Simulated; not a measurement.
# Nudged elastic band, with input and output: CH4FIn

The run: nudged elastic band of CH4FIn. Method and program: RKS LDA/def2-SVP.

One setting was made poor on purpose. It belongs to a series of runs on one base structure; here: band between the two ends.

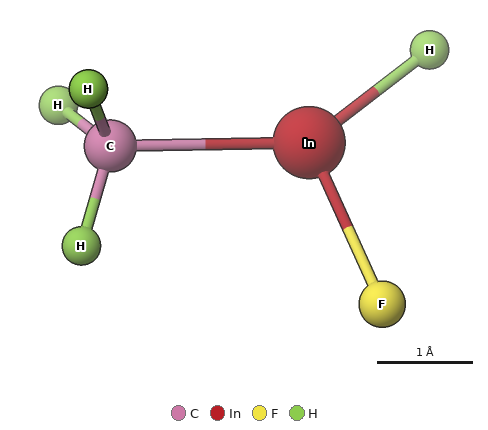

Fig. 1: The input geometry (ball-and-stick view, seen at a tilt). Sticks mark near contacts.

### Input file
```yaml
crystal:
  periodic: [false, false, false]
  atoms:
    - { symbol: C, position_ang: [-0.915021, 0.419949, -0.273129] }
    - { symbol: In, position_ang: [1.037379, -0.322105, 0.082366] }
    - { symbol: F, position_ang: [0.99308, -1.488057, 1.668401] }
    - { symbol: H, position_ang: [-1.154361, 0.405958, -1.355031] }
    - { symbol: H, position_ang: [-1.631092, -0.209848, 0.290893] }
    - { symbol: H, position_ang: [-0.974752, 1.465104, 0.094992] }
    - { symbol: H, position_ang: [2.644767, -0.271001, -0.508483] }
basis:
  gaussian: { orbitals: def2-SVP }
hamiltonian:
  xc: lda
neb:
  order_check: false
  images: 5
  f_tol: 0.03
  max_iterations: 60
  max_displacement: 0.5
  optimiser: lbfgs
  final_atoms:
    - { symbol: C, position_ang: [-0.93925917, 0.35635774, -0.28247973] }
    - { symbol: In, position_ang: [0.9985955, -0.43111372, 0.05554699] }
    - { symbol: F, position_ang: [1.4158154, -0.29067346, 1.97425601] }
    - { symbol: H, position_ang: [-0.84382028, 1.3745563, -0.71307206] }
    - { symbol: H, position_ang: [-1.5080427, -0.28245944, -0.98742723] }
    - { symbol: H, position_ang: [-1.46114925, 0.41813665, 0.69304901] }
    - { symbol: H, position_ang: [2.3378605, -1.14480407, -0.73986398] }
  initial_path:
    images:
      - { positions_ang: [[-0.915021, 0.419949, -0.273129], [1.037379, -0.322105, 0.082366], [0.99308, -1.488057, 1.668401], [-1.154361, 0.405958, -1.355031], [-1.631092, -0.209848, 0.290893], [-0.974752, 1.465104, 0.094992], [2.644767, -0.271001, -0.508483]] }
      - { positions_ang: [[-0.93378255, 0.42418235, -0.28202909], [1.04314381, -0.34414167, 0.07264024], [1.06967371, -1.27614026, 1.76397934], [-1.11001422, 0.59557351, -1.31596357], [-1.62023059, -0.29161174, 0.08752001], [-1.06388238, 1.33527996, 0.24074153], [2.61509223, -0.44314215, -0.56687947]] }
      - { positions_ang: [[-0.9525441, 0.42841571, -0.29092917], [1.04890862, -0.36617835, 0.06291448], [1.14626741, -1.06422351, 1.85955769], [-1.06566743, 0.78518903, -1.27689614], [-1.60936919, -0.37337549, -0.11585298], [-1.15301276, 1.20545591, 0.38649107], [2.58541745, -0.6152833, -0.62527593]] }
      - { positions_ang: [[-0.97130566, 0.43264906, -0.29982926], [1.05467343, -0.38821502, 0.05318871], [1.22286112, -0.85230677, 1.95513603], [-1.02132065, 0.97480454, -1.23782871], [-1.59850778, -0.45513923, -0.31922597], [-1.24214314, 1.07563187, 0.5322406], [2.55574268, -0.78742445, -0.6836724]] }
      - { positions_ang: [[-0.96062349, 0.40721862, -0.29404609], [1.03598079, -0.40251459, 0.05397481], [1.28717921, -0.66509566, 1.96150936], [-0.96215386, 1.10805513, -1.06290983], [-1.56835275, -0.3975793, -0.54195972], [-1.31514518, 0.8564668, 0.5858434], [2.48311528, -0.90655099, -0.70240293]] }
      - { positions_ang: [[-0.94994133, 0.38178818, -0.28826291], [1.01728815, -0.41681415, 0.0547609], [1.35149731, -0.47788456, 1.96788268], [-0.90298707, 1.24130571, -0.88799095], [-1.53819773, -0.34001937, -0.76469348], [-1.38814721, 0.63730173, 0.6394462], [2.41048789, -1.02567753, -0.72113345]] }
      - { positions_ang: [[-0.93925917, 0.35635774, -0.28247973], [0.9985955, -0.43111372, 0.05554699], [1.4158154, -0.29067346, 1.97425601], [-0.84382028, 1.3745563, -0.71307206], [-1.5080427, -0.28245944, -0.98742723], [-1.46114925, 0.41813665, 0.69304901], [2.3378605, -1.14480407, -0.73986398]] }
```

Launched with:
```bash
dft run input.yaml --threads 1 --pin off --max-ram 2048MiB --backend cpu --events-out ev --progress --plain --runs-dir out
```

### The program's output
```
Engine: dft, aarch64-unknown-linux-gnu
Functional definition: SPW92
  exchange = slater_x
  correlation = pw_c
854 factors; their error is unknown
mean field evaluation 1: about -8942.4378 eV, gradient 6.9e1 eV
mean field evaluation 2: about -8870.2000 eV, gradient 1.9e2 eV
mean field evaluation 4: about -8952.8301 eV, gradient 1.4e1 eV
mean field evaluation 8: about -8953.3028 eV, gradient 6.8e-2 eV
mean field evaluation 16: about -8953.2771 eV, gradient 2.4e-5 eV
mean field -8953.27705764 eV, -329.0268631191 hartree, gradient 2.4e-5 eV, S^2 0.000000; 0 other end points of the search recorded, 0 dependent functions left out
the calculation of the forces begins
reference -8953.27710226 eV, -329.0268647587 hartree; 20, 20 occupied and 54, 54 virtual orbitals, 854 factors
854 factors; their error is unknown
mean field evaluation 32: about -8953.2769 eV, gradient 4.0e-5 eV
mean field -8953.27688449 eV, -329.0268567559 hartree, gradient 4.0e-5 eV, S^2 0.000000; 0 other end points of the search recorded, 0 dependent functions left out
[... from here on the field's lines of each further geometry are left out, up to the last ...]
NEB iter   1: max|band force component| = 2.772e0 eV/Å  barrier→ = 0.2774 eV  barrier← = 0.2772 eV  Δτ_max = 0.0426 Å  (175 SCF iters)
NEB iter   2: max|band force component| = 6.891e-1 eV/Å  barrier→ = 0.0338 eV  barrier← = 0.0337 eV  Δτ_max = 0.0152 Å  (142 SCF iters)
NEB iter   3: max|band force component| = 2.473e-1 eV/Å  barrier→ = 0.0214 eV  barrier← = 0.0212 eV  CI = image 3  Δτ_max = 0.0043 Å  (144 SCF iters)
NEB iter   4: max|band force component| = 2.214e-1 eV/Å  barrier→ = 0.0185 eV  barrier← = 0.0184 eV  CI = image 3  Δτ_max = 0.0224 Å  (143 SCF iters)
NEB iter   5: max|band force component| = 1.288e-1 eV/Å  barrier→ = 0.0088 eV  barrier← = 0.0086 eV  CI = image 3  Δτ_max = 0.0151 Å  (138 SCF iters)
NEB iter   6: max|band force component| = 3.223e-1 eV/Å  barrier→ = 0.0060 eV  barrier← = 0.0058 eV  CI = image 3  Δτ_max = 0.0050 Å  (144 SCF iters)
NEB iter   7: max|band force component| = 8.756e-2 eV/Å  barrier→ = 0.0055 eV  barrier← = 0.0053 eV  CI = image 3  Δτ_max = 0.0018 Å  (140 SCF iters)
NEB iter   8: max|band force component| = 6.557e-2 eV/Å  barrier→ = 0.0051 eV  barrier← = 0.0050 eV  CI = image 3  Δτ_max = 0.0078 Å  (106 SCF iters)
NEB iter   9: max|band force component| = 8.081e-2 eV/Å  barrier→ = 0.0040 eV  barrier← = 0.0038 eV  CI = image 3  Δτ_max = 0.0012 Å  (144 SCF iters)
NEB iter  10: max|band force component| = 5.307e-2 eV/Å  barrier→ = 0.0039 eV  barrier← = 0.0037 eV  CI = image 2  Δτ_max = 0.0009 Å  (96 SCF iters)
NEB iter  11: max|band force component| = 4.836e-2 eV/Å  barrier→ = 0.0038 eV  barrier← = 0.0036 eV  CI = image 2  Δτ_max = 0.0146 Å  (91 SCF iters)
NEB iter  12: max|band force component| = 8.833e-2 eV/Å  barrier→ = 0.0027 eV  barrier← = 0.0026 eV  CI = image 2  Δτ_max = 0.0014 Å  (143 SCF iters)
NEB iter  13: max|band force component| = 4.261e-2 eV/Å  barrier→ = 0.0027 eV  barrier← = 0.0025 eV  CI = image 2  Δτ_max = 0.0017 Å  (100 SCF iters)
NEB iter  14: max|band force component| = 3.637e-2 eV/Å  barrier→ = 0.0026 eV  barrier← = 0.0024 eV  CI = image 2  Δτ_max = 0.0020 Å  (115 SCF iters)
the calculation of the forces begins
reference -8953.27721776 eV, -329.0268690033 hartree; 20, 20 occupied and 54, 54 virtual orbitals, 854 factors
854 factors; their error is unknown
mean field evaluation 640: about -8953.2746 eV, gradient 3.7e-3 eV
mean field -8953.27458010 eV, -329.0267720710 hartree, gradient 8.2e-6 eV, S^2 0.000000; 1 other end points of the search recorded, 0 dependent functions left out
the calculation of the forces begins
reference -8953.27462512 eV, -329.0267737257 hartree; 20, 20 occupied and 54, 54 virtual orbitals, 854 factors
NEB iter  15: max|band force component| = 2.589e-2 eV/Å  barrier→ = 0.0025 eV  barrier← = 0.0023 eV  CI = image 2  Δτ_max = 0.0000 Å  (233 SCF iters)
```

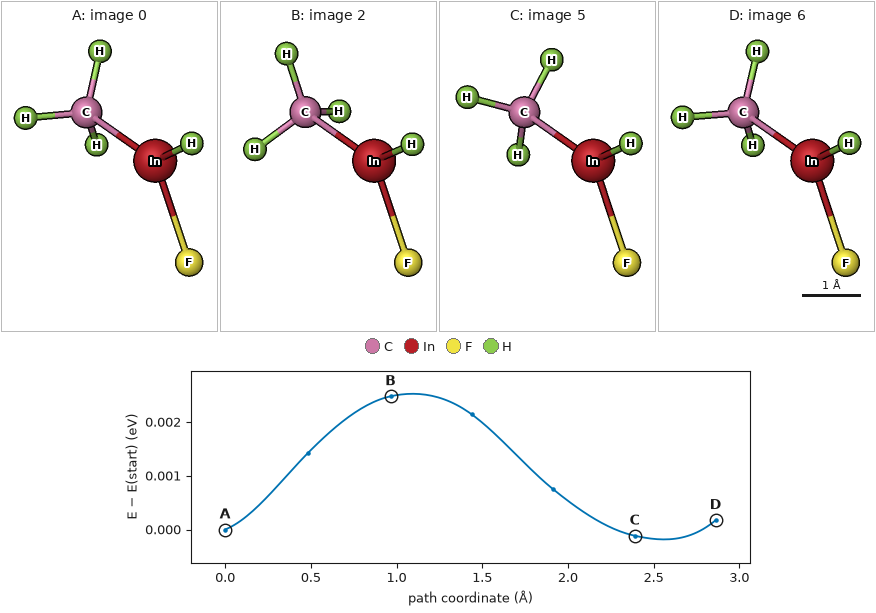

Fig. 2: Images of the last band (counted from 0; ball-and-stick, seen at a tilt) above the energy along the path; the line is a cubic interpolation that uses the forces. The highest image is number 2, 0.002 eV above the start and 0.002 eV above the end (the climbing image); start and end have the same energy. The path is 2.86 Å long. The band converged in 15 iterations.

```
Total energy: -8953.27462512 eV, -329.0267737257 hartree
Atom 0 at    -0.918484     0.408287    -0.293591 Å, force     0.004252    -0.004332    -0.005740 eV/Å
Atom 1 at     1.028950    -0.349147     0.060825 Å, force    -0.011512    -0.006802     0.007492 eV/Å
Atom 2 at     1.120115    -1.066407     1.892362 Å, force    -0.012013     0.004027     0.010717 eV/Å
Atom 3 at    -1.038379     0.786726    -1.327461 Å, force     0.013703    -0.006567     0.008504 eV/Å
Atom 4 at    -1.639790    -0.413123    -0.105243 Å, force    -0.006454     0.003518    -0.001263 eV/Å
Atom 5 at    -1.116968     1.223803     0.431832 Å, force     0.012874    -0.005347     0.001019 eV/Å
Atom 6 at     2.564556    -0.590139    -0.658715 Å, force    -0.000850     0.015503    -0.020729 eV/Å
Dipole moment:    -0.206640     0.281592    -0.566697 e Å
this run last wrote the band of iteration 15 to [file]
```

### The last band as extended XYZ (Å, eV, eV/Å)
```
7
Properties=species:S:1:pos:R:3:forces:R:3 image=0 energy=-8953.27706
C    -0.9150    0.4199   -0.2731    0.0082  -0.0016   0.0007
In    1.0374   -0.3221    0.0824   -0.0064  -0.0016   0.0056
F     0.9931   -1.4881    1.6684    0.0020  -0.0002  -0.0024
H    -1.1544    0.4060   -1.3550   -0.0018  -0.0005   0.0028
H    -1.6311   -0.2098    0.2909    0.0010   0.0044  -0.0032
H    -0.9748    1.4651    0.0950   -0.0018  -0.0020  -0.0022
H     2.6448   -0.2710   -0.5085   -0.0010   0.0016  -0.0012
7
Properties=species:S:1:pos:R:3:forces:R:3 image=1 energy=-8953.27564
C    -0.9172    0.4121   -0.2865    0.0039  -0.0016  -0.0064
In    1.0339   -0.3349    0.0690   -0.0177  -0.0030   0.0061
F     1.0528   -1.2815    1.7954   -0.0081  -0.0006   0.0074
H    -1.0967    0.5988   -1.3636    0.0083  -0.0045   0.0100
H    -1.6441   -0.3282    0.1038   -0.0024   0.0035  -0.0004
H    -1.0391    1.3615    0.2755    0.0112  -0.0066  -0.0016
H     2.6104   -0.4279   -0.5934    0.0048   0.0127  -0.0151
7
Properties=species:S:1:pos:R:3:forces:R:3 image=2 energy=-8953.27458
C    -0.9185    0.4083   -0.2936    0.0043  -0.0043  -0.0057
In    1.0290   -0.3491    0.0608   -0.0115  -0.0068   0.0075
F     1.1201   -1.0664    1.8924   -0.0120   0.0040   0.0107
H    -1.0384    0.7867   -1.3275    0.0137  -0.0066   0.0085
H    -1.6398   -0.4131   -0.1052   -0.0065   0.0035  -0.0013
H    -1.1170    1.2238    0.4318    0.0129  -0.0053   0.0010
H     2.5646   -0.5901   -0.6587   -0.0008   0.0155  -0.0207
7
Properties=species:S:1:pos:R:3:forces:R:3 image=3 energy=-8953.27492
C    -0.9204    0.4031   -0.2947    0.0028  -0.0078   0.0016
In    1.0225   -0.3643    0.0582    0.0143  -0.0164   0.0025
F     1.1952   -0.8448    1.9599   -0.0131   0.0091   0.0104
H    -0.9847    0.9561   -1.2517    0.0163  -0.0020  -0.0022
H    -1.6202   -0.4579   -0.3193   -0.0143   0.0002  -0.0028
H    -1.2002    1.0622    0.5514    0.0094  -0.0014   0.0059
H     2.5078   -0.7544   -0.7037   -0.0155   0.0183  -0.0154
7
Properties=species:S:1:pos:R:3:forces:R:3 image=4 energy=-8953.27631
C    -0.9251    0.3922   -0.2902   -0.0002  -0.0041   0.0209
In    1.0156   -0.3862    0.0568   -0.0165  -0.0004   0.0075
F     1.2677   -0.6599    1.9901   -0.0127   0.0081   0.0095
H    -0.9260    1.1309   -1.1159    0.0140  -0.0024  -0.0007
H    -1.5971   -0.4492   -0.5594   -0.0004   0.0033  -0.0009
H    -1.2870    0.8594    0.6477    0.0120  -0.0102  -0.0133
H     2.4519   -0.8872   -0.7292    0.0038   0.0057  -0.0230
7
Properties=species:S:1:pos:R:3:forces:R:3 image=5 energy=-8953.27717
C    -0.9321    0.3750   -0.2853   -0.0004  -0.0005   0.0259
In    1.0074   -0.4093    0.0561   -0.0221   0.0068   0.0066
F     1.3405   -0.4782    1.9952   -0.0083   0.0050   0.0068
H    -0.8760    1.2749   -0.9307    0.0079  -0.0033   0.0004
H    -1.5610   -0.3867   -0.7898    0.0021   0.0003  -0.0002
H    -1.3751    0.6386    0.6960    0.0126  -0.0068  -0.0210
H     2.3962   -1.0142   -0.7414    0.0081  -0.0016  -0.0185
7
Properties=species:S:1:pos:R:3:forces:R:3 image=6 energy=-8953.27688
C    -0.9393    0.3564   -0.2825    0.0072  -0.0091   0.0081
In    0.9986   -0.4311    0.0555   -0.0071   0.0021  -0.0015
F     1.4158   -0.2907    1.9743    0.0029  -0.0009   0.0064
H    -0.8438    1.3746   -0.7131   -0.0043  -0.0041  -0.0075
H    -1.5080   -0.2825   -0.9874    0.0006   0.0131   0.0054
H    -1.4611    0.4181    0.6930    0.0015  -0.0026  -0.0091
H     2.3379   -1.1448   -0.7399   -0.0008   0.0015  -0.0017
```

### Summary

```json
{"quantity": "outcome", "value": "converged"}
{"quantity": "highest image above the start", "value": "0.003 eV"}
{"quantity": "highest image above the end", "value": "0.002 eV"}
{"quantity": "hardware", "value": "1 thread of Arm Neoverse N1, 24 GiB of memory available, shared host"}
{"quantity": "wall time", "value": "2.3 min"}
{"quantity": "peak memory", "value": "0.13 GiB"}
```

### Remarks

A deliberately poor setting: step length. Whether the highest image is a saddle point, and of what order, was not checked.
